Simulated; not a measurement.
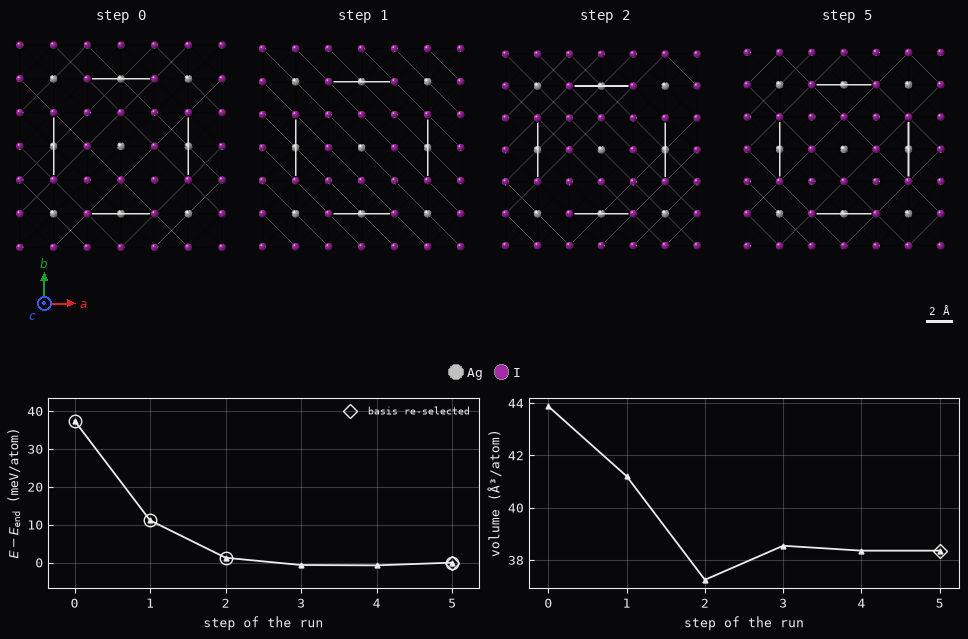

Frames of a relaxation of a crystal of AgI6 (a generated structure, set up in Fm-3m), marked on the history of the run. A ball-and-stick model of the conventional cell (4 times the calculation's cell), seen along the c axis. Lengths and directions refer to the drawn axes.

Computed with DFT PBE, scalar-relativistic, plane waves, PAW. (plane-wave cutoff 420 eV; k-point mesh 6 × 6 × 6; occupations gaussian; smearing width 0.1 eV; no spin polarisation; cell and atoms relaxed; force threshold 0.01 eV/Å; at most 80 steps)

**Describe the path.**

The energy falls by 37.4 meV per atom in 4 accepted moves (5 points after the start). All forces vanish by symmetry, so only the cell relaxes. The pressure goes from −1.87 to −0.01 GPa. At 1 point the geometry stayed and the basis and grid were re-selected for the new cell (energy shift of 0.7 meV per atom at most each time). No atom moves by more than 0.005 Å relative to the cell. The drawn cell changes as follows: a = b = c 10.710 → 10.241 Å (−4.4 %); the volume changes by −12.6 %. Some distances before and after: I–I 3.787 → 3.621 Å, Ag–I 3.787 → 3.621 Å. The space group stays Fm-3m (No. 225). The run took 2.4 min on 1 thread of Arm Neoverse V1 (shared host), peak memory 0.68 GiB. Energy changes below include the shifts from bases selected anew. From step 0 to 1: volume −6.1 %, energy −26.3 meV per atom. From step 1 to 2: volume −9.6 %, energy −9.9 meV per atom. From step 2 to 5: volume +3.0 %, energy −1.3 meV per atom.

```
step  E − E(0), meV/atom  pressure, GPa  volume, Å³/atom                      note
   0                0.00          -1.87           43.874                          
   1              -26.28          -1.19           41.206                          
   2              -36.14           0.65           37.245                          
   3              -38.06          -0.10           38.547                          
   4              -38.15           0.00           38.359                          
   5              -37.43          -0.01           38.359  same geometry, new basis
```

Limits of the set-up: an odd number of electrons was run without spin polarisation, which fails if the electron would localise.
